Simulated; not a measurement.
**Cu3Sn2: single-point calculation**

Cu3Sn2 (P-6m2, 10 atoms in the cell), computed with DFT PBE, scalar-relativistic, plane waves, PAW, no spin polarisation.

The structure was made by a generator, so it may or may not be a known phase. Figures and captions count atoms from 1; the log counts them from 0 in places.

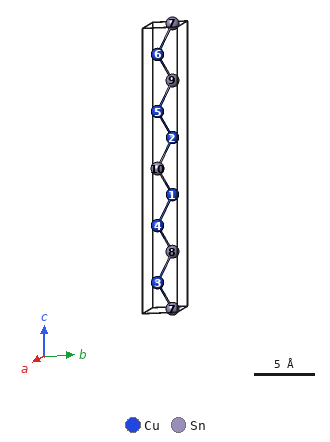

Figure 1. The input geometry (ball-and-stick view of the cell of the calculation, seen slightly off an axis; atoms are numbered from 1 in the order of the input). An atom can appear more than once, as a periodic image. Near neighbours in the periodic cell (some may lie outside the picture): Cu has 9 Cu at 2.98 to 3.00 Å and 3 Sn at 2.98 Å; Cu has 6 Cu at 3.00 Å and 6 Sn at 2.98 Å; Sn has 6 Cu at 2.98 Å and 6 Sn at 3.00 Å.

### Input file
```yaml
crystal:
  lattice:
    - [2.99507921, 0.0, 0.0]
    - [-1.49753961, 2.59381468, 0.0]
    - [0.0, 0.0, 24.32089175]
  atoms:
    - { symbol: Cu, position: [0.33333333, 0.66666667, 0.4] }
    - { symbol: Cu, position: [0.33333333, 0.66666667, 0.6] }
    - { symbol: Cu, position: [0.66666667, 0.33333333, 0.1] }
    - { symbol: Cu, position: [0.66666667, 0.33333333, 0.3] }
    - { symbol: Cu, position: [0.66666667, 0.33333333, 0.7] }
    - { symbol: Cu, position: [0.66666667, 0.33333333, 0.9] }
    - { symbol: Sn, position: [0.33333333, 0.66666667, 0.0] }
    - { symbol: Sn, position: [0.33333333, 0.66666667, 0.2] }
    - { symbol: Sn, position: [0.33333333, 0.66666667, 0.8] }
    - { symbol: Sn, position: [0.66666667, 0.33333333, 0.5] }
basis:
  ecutwfc: 420
kpoints:
  mp_grid: { grid: [6, 6, 1] }
hamiltonian:
  xc: pbe
scf:
  occupations: { method: gaussian, width: 0.1 }
  lower_state_search: "off"
output:
  forces: true
  stress: true
  eigenvalues: true
```

Run as:
```bash
dft run input.yaml --threads 1 --pin off --max-ram 2560MiB --backend cpu --events-out ev --progress --plain --runs-dir out
```

### Log
```
Engine: dft, x86_64-unknown-linux-gnu
Pseudopotentials: kind: paw
Pseudopotential: Cu, paw, valence charge 19, recommended cutoff 420 eV (normal), Cu.paw
Pseudopotential: Sn, paw, valence charge 14, recommended cutoff 420 eV (normal), Sn.paw
Functional definition: PBE
  parameter kappa = 0.804
  parameter beta = 0.06672455060314922
  exchange = pbe_x(kappa = kappa, mu = beta*pi^2/3)
  correlation = pbe_c(beta = beta)
Crystal: 10 atoms, lattice volume = 188.941 Å³
Basis set: ecut = 420 eV, 3597 PW (Γ), exchange–correlation on 48×48×360 points (8 copies of the dense FFT grid, shifted against one another)
Bands: 102, of which v1, the nominal top of the filled ones, is band 85 counted from 1 (84 counted from 0)
Symmetry: 12 space group operations
Space group: P-6m2 (ITA 187), of the structure as read, at distance tolerance 5.7e-5 Å
k-points: 7 of 36 (time reversal used)
Non-local potential: Cu, projectors of the file, l = 0: 3, l = 1: 2, l = 2: 3, l = 3: 1
Non-local potential: Sn, projectors of the file, l = 0: 2, l = 1: 2, l = 2: 2, l = 3: 2
PAW form: soft (Blöchl's): semilocal exchange-correlation on the pseudo side does not see the compensation charge
PAW one-centre angular grid: Cu, 590 points (default); XC on 64 Gauss nodes
PAW one-centre angular grid: Sn, 590 points (default); XC on 64 Gauss nodes
Initial density: superposition of atomic densities (neutral atoms: chi_scale 0, normalization atom), corrected by the library's trained network
Initial wavefunctions: pseudopotential atomic-orbital guess
Functional: x = pbe(κ = 0.804, μ = 0.2195149727645171), c = pbe(β = 0.06672455060314922)
SCF iter   1: F=—  HF=-63843.903029 eV  |F-HF|=—  |Δ(HF+E_count)|=         —  Δρ=3.41e-3  dr2=2.70e-1  ethr=1.77e-3  ⟨swp⟩=5.9  Hψ=2708  notcnv=0  defer=17
preconditioner: auto → Resta (q_TF=auto, 2.681 Å⁻¹)  ε∞=5.9  [insulator: Δε(μ)=0.100 eV  Ē_g=13.472 eV  σ=0.100 eV  W_gap=0.52  n_scr=74 (ndim 8)  ℏωp=29.8 eV  f_vac=0.000  D(μ)=5.45/eV (n_scr^D=16)  ε∞_Penn≈5.9]
SCF iter   2: F=—  HF=-63843.899954 eV  |F-HF|=—  |Δ(HF+E_count)|=   3.08e-3  Δρ=1.71e-3  dr2=2.46e-1  ethr=1.59e-4  ⟨swp⟩=1.0  Hψ=826  notcnv=0  defer=20
preconditioner: auto → Kerker (q_TF=auto, 2.681 Å⁻¹)  [metal: Δε(μ)=0.023 eV  Ē_g=13.456 eV  σ=0.100 eV  W_gap=0.13  n_scr=74 (ndim 8)  ℏωp=29.8 eV  f_vac=0.000  D(μ)=6.07/eV (n_scr^D=18)]
SCF iter   3: F=—  HF=-63843.897422 eV  |F-HF|=—  |Δ(HF+E_count)|=   2.53e-3  Δρ=1.02e-3  dr2=1.03e-2  ethr=1.44e-4  ⟨swp⟩=1.0  Hψ=648  notcnv=0  defer=20
SCF iter   4: F=—  HF=-63843.897005 eV  |F-HF|=—  |Δ(HF+E_count)|=   4.16e-4  Δρ=5.53e-4  dr2=1.66e-3  ethr=6.05e-6  ⟨swp⟩=1.3  Hψ=650  notcnv=0  defer=20
SCF iter   5: F=—  HF=-63843.896819 eV  |F-HF|=—  |Δ(HF+E_count)|=   1.86e-4  Δρ=2.58e-4  dr2=7.74e-4  ethr=9.77e-7  ⟨swp⟩=2.0  Hψ=871  notcnv=0  defer=20
SCF iter   6: F=—  HF=-63843.896787 eV  |F-HF|=—  |Δ(HF+E_count)|=   3.20e-5  Δρ=6.11e-5  dr2=5.32e-5  ethr=4.55e-7  ⟨swp⟩=1.1  Hψ=649  notcnv=0  defer=20
SCF iter   7: F=—  HF=-63843.896854 eV  |F-HF|=—  |Δ(HF+E_count)|=   6.68e-5  Δρ=3.68e-5  dr2=1.50e-5  ethr=3.13e-8  ⟨swp⟩=2.0  Hψ=830  notcnv=0  defer=20
SCF iter   8: F=—  HF=-63843.896854 eV  |F-HF|=—  |Δ(HF+E_count)|=   1.07e-7  Δρ=3.01e-5  dr2=2.25e-6  ethr=8.80e-9  ⟨swp⟩=2.0  Hψ=775  notcnv=0  defer=20
SCF iter   9: F=—  HF=-63843.896854 eV  |F-HF|=—  |Δ(HF+E_count)|=   3.90e-7  Δρ=1.16e-5  dr2=5.40e-7  ethr=1.32e-9  ⟨swp⟩=2.0  Hψ=1200  notcnv=0  defer=20
SCF iter  10: F=-63843.896854 eV  HF=-63843.896854 eV  |F-HF|=1.95e-8  |Δ(HF+E_count)|=   3.33e-8  Δρ=2.67e-6  dr2=3.17e-8  ethr=5.88e-11  ⟨swp⟩=8.9  Hψ=3353  notcnv=0
SCF 1 converged in 10 iterations: F = -63843.896854 eV  dr2 = 3.17e-8
  greatest PAW one-centre occupation: 1.000 electrons in one spin orbital (limit 2), on the Cu atom at site 4 (counted from 0), in its partial waves of l = 0
```

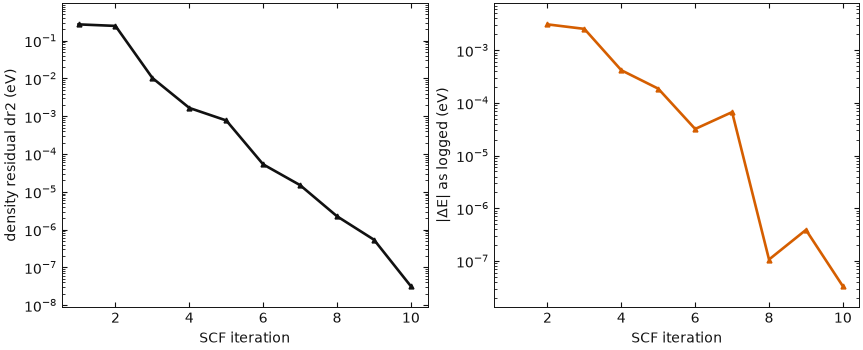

Figure 2. Convergence of the self-consistent field: density residual dr2 and size of the energy change against the SCF iteration. The residual falls at every step.

```
SCF converged after 10 iterations
Free energy (F): -63843.896854 eV
Harris-Foulkes:  -63843.896854 eV  (|F-HF|=1.95e-8)
Internal energy: -63843.866241 eV  (E = F + TS)
E sigma→0 (E₀):  -63843.881547 eV
Entropy (-TS):   -0.030613 eV (-3.061 meV/atom)
Fermi energy:    12.482353 eV
--- Per-component energies (eV) ---
  E_band       = -2859.150998
  E_kinetic    = 2542.575288
  E_local      = -32593.194955  (includes V_loc(G=0)·N_el)
  E_nonlocal   = 2256.119754
  E_hartree    = 15105.375724
  E_xc         = -2057.133762
  E_vxc        = -1063.265274  (∫ρ·V_xc dr)
  E_paw        = -26565.770380  (= ΣΔE_a)
  E_vpaw       = -4212.147053  (= ΣTr[D̂ρ^β])
  E_aug_tail   = 0.001810  (compensation charges beyond the density's cutoff)
  E_ewald      = -22531.839719
  E_smearing   = -0.030613  (= −TS)
  E_closure    = 0.000000  (closes the sum)
  Σ components = -63843.896854   (vs F -63843.896854, Δ=0.00e0)
--- Forces (eV/Å), atoms counted from 1 ---
  atom   1  Cu    -0.00000000     0.00000000    -0.50915428
  atom   2  Cu    -0.00000000     0.00000000     0.50915428
  atom   3  Cu     0.00000000    -0.00000000     0.11927384
  atom   4  Cu     0.00000000    -0.00000000     0.58128816
  atom   5  Cu     0.00000000    -0.00000000    -0.58128816
  atom   6  Cu     0.00000000    -0.00000000    -0.11927384
  atom   7  Sn     0.00000000    -0.00000000     0.00000000
  atom   8  Sn     0.00000000    -0.00000000     0.05795785
  atom   9  Sn     0.00000000    -0.00000000    -0.05795785
  atom  10  Sn    -0.00000000     0.00000000     0.00000000
  max |Σ_I F_I| component: 3.42e-16 eV/Å
--- Stress (GPa, compression-positive) ---
        2.802091       0.000000       0.000000
        0.000000       2.802091       0.000000
        0.000000       0.000000     -10.295612
  P = ⅓ Tr σ = -1.5638 GPa (-15.638 kbar)
--- Band table (eV; the first three rows and the last of 7) ---
  k-point 0: bands = ["-100.0475", "-100.0475", "-99.7002", "-99.7002", "-99.6869", "-99.6869", "-57.5067", "-57.5067", "-57.3961", "-57.3961", "-57.3961", "-57.3961", "-57.1251", "-57.1251", "-57.1155", "-57.1155", "-57.0667", "-57.0667", "-57.0667", "-57.0667", "-57.0494", "-57.0494", "-57.0494", "-57.0494", "-9.4019", "-9.3899", "-9.3899", "-9.3487", "-9.3487", "-9.3429", "-9.3429", "-9.3429", "-9.3429", "-9.3375", "-9.3375", "-9.3302", "-9.1007", "-9.1007", "-9.0395", "-9.0395", "-9.0395", "-9.0395", "-9.0345", "-9.0345", "0.6924", "0.8991", "0.9321", "1.0539", "5.3841", "5.9366", "6.0196", "7.2641", "7.5637", "8.6594", "9.0811", "9.2918", "9.3058", "9.4782", "9.7627", "9.7627", "9.7680", "9.7680", "10.0054", "10.0085", "10.0085", "10.0131", "10.0131", "10.0704", "10.0704", "10.0732", "10.0732", "10.1096", "10.1096", "10.1113", "10.1113", "10.1382", "10.3564", "10.3564", "10.3610", "10.3610", "10.5255", "10.5255", "10.5270", "10.5270", "11.5003", "13.4361", "13.4475", "16.6448", "16.7045", "20.3184", "20.5809", "22.7317", "22.7317", "22.8964", "22.8964", "22.9281", "22.9281", "22.9922", "22.9922", "24.2519", "24.2952", "24.3241"]
  k-point 1: bands = ["-100.0473", "-100.0473", "-99.7000", "-99.7000", "-99.6867", "-99.6867", "-57.5065", "-57.5065", "-57.3989", "-57.3989", "-57.3968", "-57.3968", "-57.1245", "-57.1245", "-57.1155", "-57.1155", "-57.0694", "-57.0694", "-57.0674", "-57.0674", "-57.0521", "-57.0521", "-57.0501", "-57.0501", "-9.4330", "-9.3874", "-9.3833", "-9.3833", "-9.3149", "-9.2936", "-9.2530", "-9.2530", "-9.2525", "-9.2471", "-9.2466", "-9.2466", "-9.1588", "-9.1134", "-9.0975", "-9.0975", "-9.0924", "-9.0522", "-9.0522", "-9.0472", "1.3439", "1.5455", "1.5780", "1.6939", "6.0543", "6.5865", "6.6630", "7.8233", "8.1194", "9.0182", "9.2101", "9.4026", "9.4305", "9.5745", "9.6682", "9.6776", "9.9093", "9.9126", "9.9144", "9.9224", "9.9271", "9.9697", "9.9783", "9.9806", "9.9875", "10.0411", "10.0423", "10.1624", "10.1972", "10.1983", "10.2170", "10.2206", "10.2689", "10.3412", "10.3501", "10.3776", "10.5270", "10.5306", "10.6131", "11.1884", "11.7970", "13.9848", "13.9906", "17.1736", "17.2287", "17.7771", "17.9872", "18.0382", "18.1856", "20.4570", "20.7050", "20.7416", "20.8099", "20.9101", "21.1126", "22.0952", "22.6169", "22.6598"]
  k-point 2: bands = ["-100.0469", "-100.0469", "-99.6996", "-99.6996", "-99.6863", "-99.6863", "-57.5059", "-57.5059", "-57.4044", "-57.4044", "-57.3983", "-57.3983", "-57.1232", "-57.1232", "-57.1158", "-57.1158", "-57.0749", "-57.0749", "-57.0689", "-57.0689", "-57.0576", "-57.0576", "-57.0515", "-57.0515", "-9.5159", "-9.4703", "-9.4664", "-9.4664", "-9.2715", "-9.2100", "-9.2100", "-9.2046", "-9.1506", "-9.1387", "-9.0959", "-9.0879", "-9.0879", "-9.0817", "-9.0774", "-9.0774", "-9.0724", "-9.0550", "-9.0490", "-9.0490", "3.3333", "3.5229", "3.5552", "3.6553", "7.8615", "8.2482", "8.2753", "8.7896", "9.0064", "9.2699", "9.2736", "9.4133", "9.4939", "9.5639", "9.6093", "9.6296", "9.7222", "9.7794", "9.8473", "9.8883", "9.9141", "9.9633", "10.0254", "10.0739", "10.0916", "10.1546", "10.1663", "10.2274", "10.2301", "10.4226", "10.4265", "10.4290", "10.4424", "10.5798", "10.5836", "10.6019", "10.6020", "11.0716", "11.1480", "12.2213", "12.4039", "12.4623", "12.5181", "12.9861", "13.1088", "15.6378", "15.6495", "16.5697", "17.0644", "17.2155", "18.1659", "18.4526", "18.4888", "18.5509", "18.6809", "18.7037", "19.0584", "19.2721"]
  k-point 6: bands = ["-100.0467", "-100.0467", "-99.6994", "-99.6994", "-99.6861", "-99.6861", "-57.5055", "-57.5054", "-57.4040", "-57.4040", "-57.4039", "-57.4039", "-57.1221", "-57.1221", "-57.1161", "-57.1161", "-57.0745", "-57.0745", "-57.0744", "-57.0744", "-57.0572", "-57.0572", "-57.0572", "-57.0572", "-9.2582", "-9.2538", "-9.2319", "-9.2270", "-9.1967", "-9.1967", "-9.1924", "-9.1924", "-9.1914", "-9.1905", "-9.1871", "-9.1859", "-9.1848", "-9.1848", "-9.1800", "-9.1800", "-9.1130", "-9.0477", "-9.0477", "-9.0396", "7.5817", "7.6759", "7.6769", "7.7361", "8.4880", "8.7890", "8.8220", "8.9019", "8.9455", "9.0287", "9.0712", "9.2541", "9.2865", "9.4395", "9.4418", "9.5943", "9.6194", "9.6563", "9.6896", "9.6969", "9.7068", "9.8015", "9.8024", "9.9162", "9.9523", "9.9575", "10.1503", "10.2846", "10.3362", "10.3577", "10.4161", "10.5183", "10.5620", "10.6269", "10.6791", "10.7137", "10.8674", "10.9563", "10.9716", "11.0069", "11.0353", "11.1982", "13.1689", "13.6825", "13.8389", "14.3417", "14.4769", "14.7058", "14.7061", "15.2476", "15.2572", "15.2770", "15.7527", "15.8594", "15.8928", "16.4481", "16.8577", "17.3496"]
```

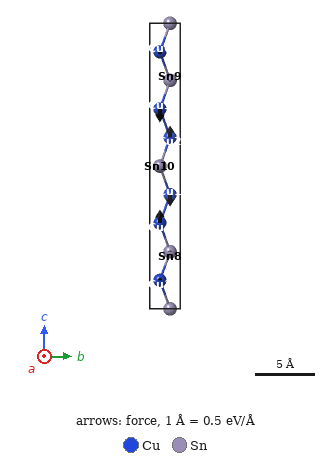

Figure 3. Forces on the atoms as black arrows (ball-and-stick view of the cell of the calculation, along the a axis; atoms are numbered from 1 in the order of the input). The largest act on Cu4, Cu5 (0.58 eV/Å); Cu1, Cu2 (0.51 eV/Å). The geometry is not a stationary point of this energy.

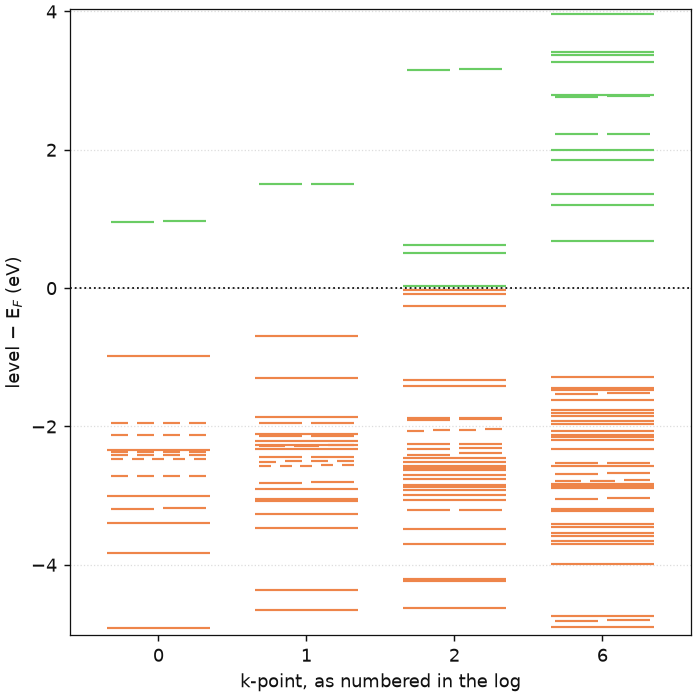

Figure 4. Kohn–Sham levels near the Fermi level (dotted) at the few k-points that the log prints; levels within 0.02 eV of each other stand side by side. The system is metallic on the full mesh.

### Key numbers

```tsv
quantity	value
outcome	converged
space group (tolerance 0.01 Å)	P-6m2 (187)
electrons treated	170
free energy	−63843.8969 eV
Fermi energy	12.482 eV
gap on the k-point mesh	none (metallic)
pressure	−1.56 GPa
largest force (length of the vector)	0.581 eV/Å
hardware	1 thread of Intel Xeon @ 2.50GHz (Skylake/Cascade Lake), 189 GiB of memory available, shared host
wall time	21 s
peak memory	0.52 GiB
```
